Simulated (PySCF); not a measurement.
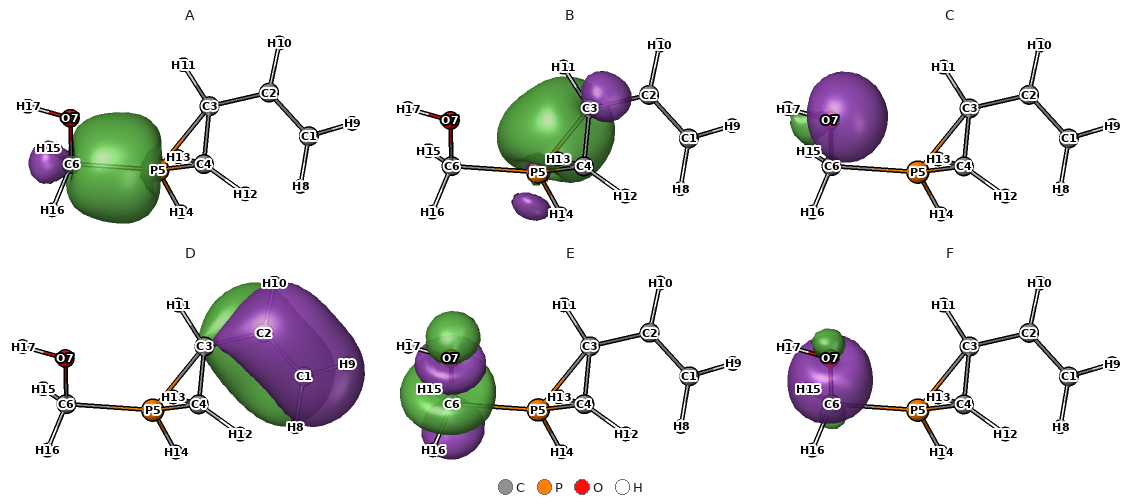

*C5H10OP, charge +1, SMILES `C=C[CH]1C[PH+]1CO`. Intrinsic bond orbitals (IBO), occupied and valence-virtual; each surface holds about 85 % of the orbital's density. Energies are diagonal elements of the Fock matrix.*

PySCF calculation, LDA (SVWN)/def2-SVP, gas phase; geometry: GFN2-xTB. No frequency check shows the geometry to be a minimum. GFN2-xTB bond lengths at metals and heavier atoms can be off by up to 0.1 Å and shapes distorted, which carries into these values.

Cartesian coordinates (Å):

```
C1      -2.9202    0.3707   -0.1465
C2      -2.1112   -0.5979   -0.5453
C3      -0.7038   -0.7463   -0.1196
C4      -0.2524   -0.3171    1.2906
P5       0.3819    0.7131   -0.0248
C6       2.1915    0.5372   -0.3432
O7       2.3242   -0.8359   -0.1349
H8      -2.6043    1.1593    0.5205
H9      -3.9454    0.4095   -0.4676
H10     -2.4666   -1.3650   -1.2171
H11     -0.1928   -1.6213   -0.5119
H12     -1.0117    0.0895    1.9466
H13      0.4552   -0.9733    1.7834
H14     -0.1938    1.9570   -0.1074
H15      2.4310    0.8518   -1.3687
H16      2.7612    1.1446    0.3758
H17      3.2216   -1.1413   -0.3179
```

Q: What does each orbital represent in a Lewis picture?

A: By panel:
- A: σ bond C6–P5 (C6 50 %, P5 48 %; −18.4 eV)
- B: σ bond P5–C3 (P5 51 %, C3 46 %; −16.7 eV)
- C: lone pair on O7 (sp1.4-type) (O7 98 %; −16.3 eV)
- D: π bond C2–C1 (C2 50 %, C1 47 %; −11.3 eV)
- E: σ* orbital C6–O7 (C6 61 %, O7 39 %; 1.0 eV)
- F: σ bond O7–C6 (O7 61 %, C6 39 %; −23.4 eV)

Q: How do all the valence pairs divide up?

A: 20 pairs: 17 σ bonds, 2 lone pairs and 1 two-centre π bond.

Time and hardware: the PySCF run behind this (17 atoms in its input) took 37 s of wall time on one thread of Intel Xeon at 2.7 GHz. The host was shared, so the time is rough.
